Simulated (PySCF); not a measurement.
## Electronic structure of C8H9MoNO5 (Mo(NMe3)(CO)5) in real space

```xyz
24

Mo   -0.0138    0.0023   -1.3450
N    -0.0069    0.0031    1.0483
C     0.3070    1.3417    1.5581
C    -1.3186   -0.4052    1.5622
C     1.0035   -0.9360    1.5479
H     0.3445    1.3435    2.6646
H    -0.4590    2.0563    1.2318
H     1.2805    1.6705    1.1704
H    -2.0853    0.3120    1.2431
H    -1.5815   -1.3968    1.1708
H    -1.3124   -0.4476    2.6684
H     0.7864   -1.9508    1.1914
H     1.9993   -0.6475    1.1885
H     1.0157   -0.9449    2.6547
C     0.0212   -0.0388   -3.3146
O     0.0443   -0.0657   -4.4657
C     2.0245    0.0812   -1.3807
O     3.1670    0.1339   -1.4620
C    -2.0498   -0.0427   -1.4648
O    -3.1879   -0.0585   -1.6008
C    -0.0847    2.0364   -1.4747
O    -0.1308    3.1729   -1.6175
C     0.0306   -2.0378   -1.3703
O     0.0485   -3.1819   -1.4438
```

Geometry: PBE0-D3(BJ)/def2-SVP; core potentials replace the inner electrons of Mo.

Level of theory: PySCF 2.14.0, CAM-B3LYP/def2-SVPD, SCF density, gas phase, scalar-relativistic core potentials on the heavy atoms.

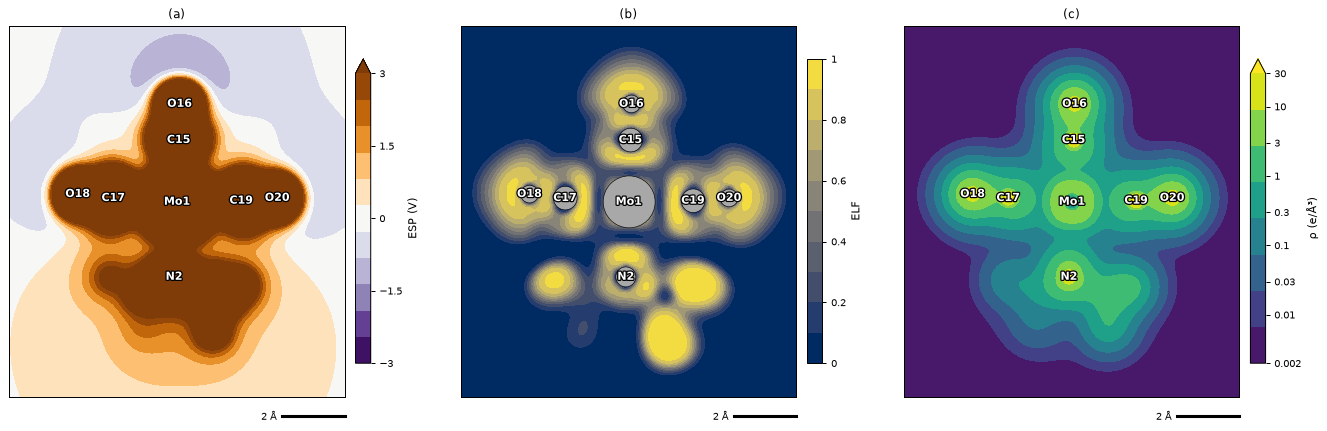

Figure 1. (a) molecular electrostatic potential; (b) electron localisation function; (c) electron density on the plane of atoms N2, Mo1 and C19. Grey discs cover the atomic cores in the ELF map.

**What do the fields say about this system?**

Atoms in the plane: Mo, N, C and O. C–O (1.15 Å): ρ at the midpoint is about 3.9 e/Å³; the ELF peaks at about 0.90 between the atoms; a multiple bond. C–Mo (1.97 Å): ρ at the midpoint is about 0.87 e/Å³; the ELF peaks at about 0.90 in the valence shell of C, 0.6 Å from its nucleus, and is about 0.20 at the midpoint. Mo–N (2.39 Å): ρ at the midpoint is about 0.33 e/Å³; the ELF peaks at about 0.95 in the valence shell of N, 0.6 Å from its nucleus, and is about 0.10 at the midpoint. C–Mo (2.04 Å): ρ is about 0.73 e/Å³ halfway; the ELF peaks at about 0.95 in the valence shell of C, 0.6 Å from its nucleus, and is about 0.15 at the midpoint. The ELF also peaks beside O20, O18 and O16, away from the bonds: lone-pair regions. In this plane, outside the dense part of the molecule, the potential is most negative (−1.2 V) near O16.

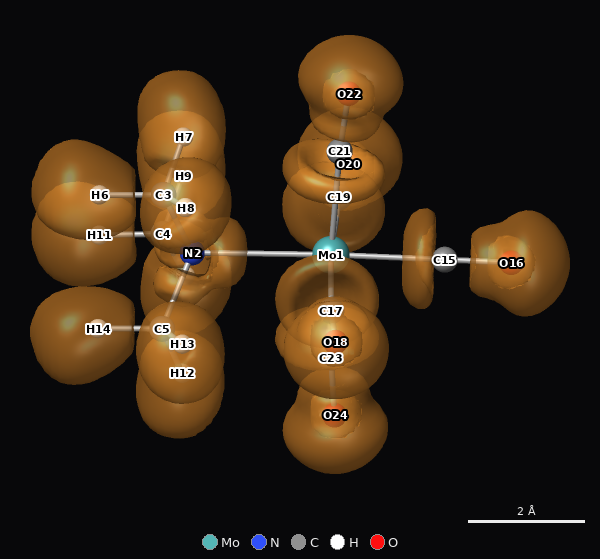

Figure 2. Isosurface of the ELF at 0.75 (orange), seen from one side. Core shells and regions of very low density are left out.

**Where are the electrons localised?**

The surface consists of nine regions around hydrogen nuclei, five lobes of the valence shell of C pointing towards Mo (polar bonds), one region on N in which the atom's valence shell and bonds are merged and five regions on O in which the atom's valence shell and bonds are merged. Profiles from the grid: C–N (1.47 Å): the ELF peaks at about 0.95 between the atoms: a covalent bond.

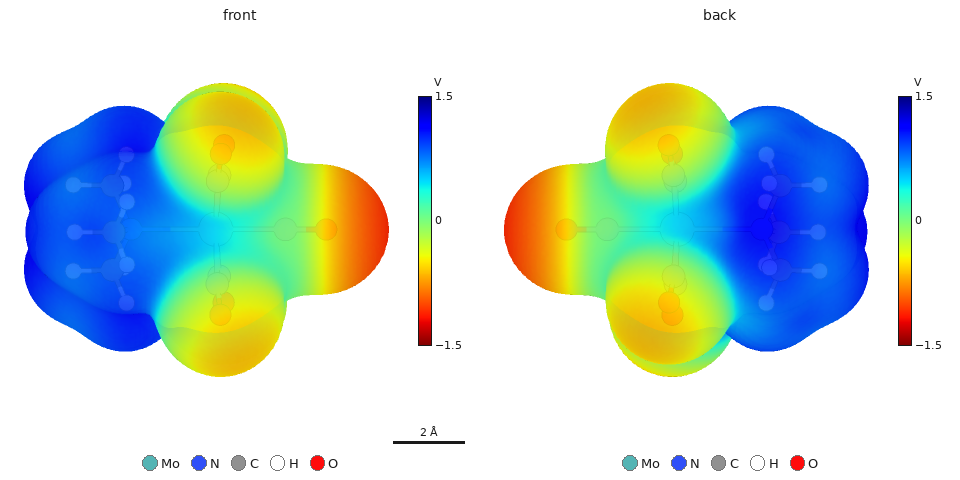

Figure 3. The molecular electrostatic potential painted on the density surface at 0.001 e/bohr³, seen from the front and from behind; red is negative and blue positive.

**Which sites attract a positive test charge, and which a negative one?**

A positive charge is drawn to the negative regions and a negative charge to the positive ones. The most negative region (about −1.1 V) lies over O16, the most positive (about +1.2 V) over the H atoms. O16 is a likely acceptor of a hydrogen bond.

Run time: the TDDFT CAM-B3LYP/def2-SVPD run behind this (24 atoms in its input) took 3.1 min of wall time on 2 threads of AMD EPYC 7R43, with a peak memory of 4 GiB. The host was shared with other jobs, which can slow a run.
